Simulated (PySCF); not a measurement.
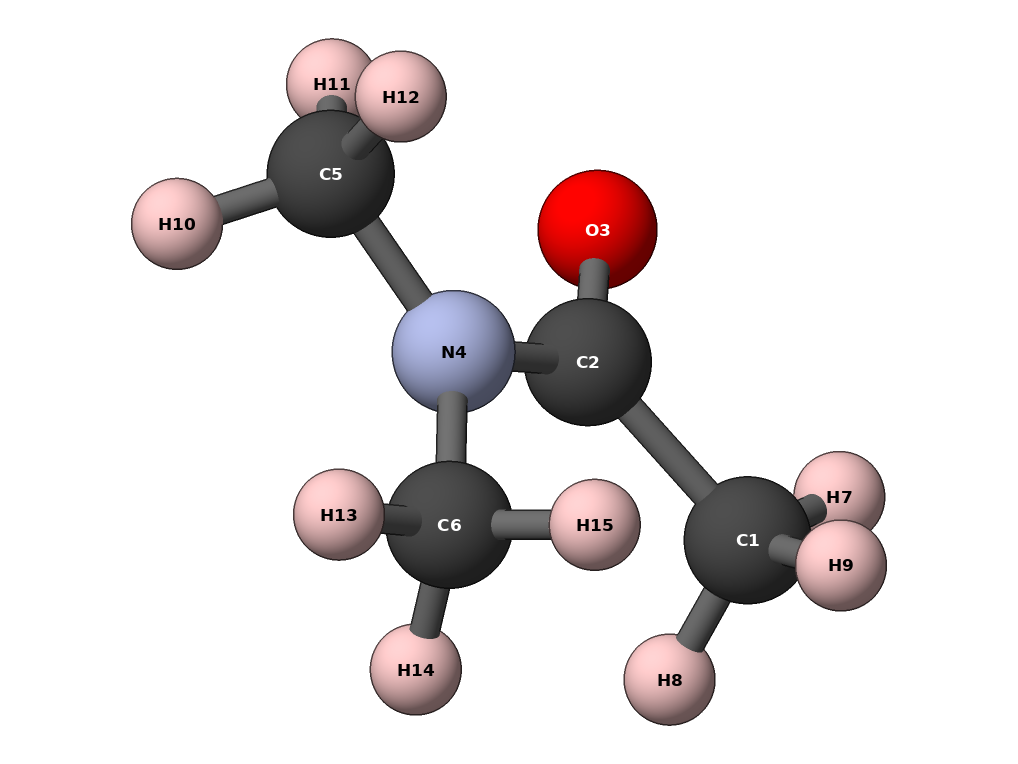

Geometry: a distorted geometry made from a computed GFN2-xTB structure, not a minimum. Properties computed with GIAO PBE0/pcSseg-1 NMR shielding, non-relativistic, gas phase (PySCF 2.14.0). Principal shieldings σ11 ≤ σ22 ≤ σ33, span Ω = σ33 − σ11, skew κ = 3(σiso − σ22)/Ω.

Give the shielding tensors of the N atoms.

| atom | σ11 | σ22 | σ33 | σiso | Ω | κ |
| --- | --- | --- | --- | --- | --- | --- |
| N4 | 35.1 | 178.1 | 257.8 | 157.0 | 222.7 | −0.28 |

Shieldings and span in ppm.

The PBE0/pcSseg-1 NMR shielding run behind this (15 atoms in its input) took 13 s of wall time on one thread (processor not recorded).
